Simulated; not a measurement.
# Band structure of SiC

A single layer of SiC with a hexagonal cell, flat, a = 3.097 Å in the plane. The bands below were computed with PBE (a plane-wave cutoff of 420 eV and 9 × 9 × 1 k-points). Dots are the computed points. Zero is the top of the valence band.

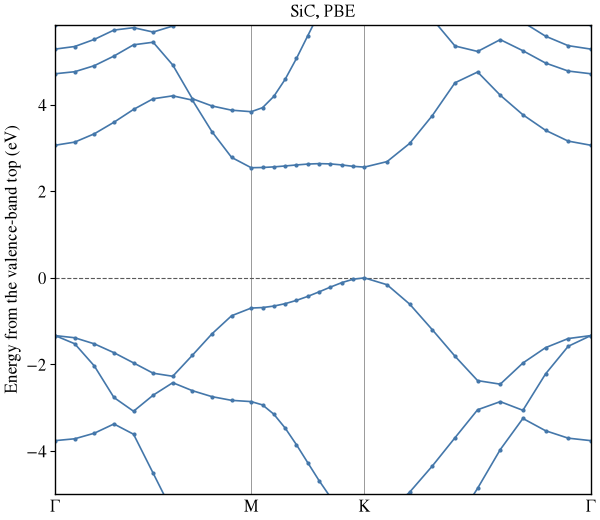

**Where on the path does the valence band peak?** At K.

**Where is the bottom of the conduction band?** At M. Another minimum, at K, lies only 14 meV higher.

**Is the gap on this path direct, and how large is it?** Indirect, 2.54 eV; the smallest vertical gap is 2.56 eV.

PBE as a rule gives too small a gap, so the measured one is probably larger.

The run (SCF and bands, PBE, SiC, 2 atoms, k-mesh 9×9×1, cutoff 420 eV) took 3.4 s on 1 × NVIDIA H100 80GB HBM3 (shared by up to 3 runs) with 3 threads of AMD EPYC 7R13 (Zen 3), shared host.
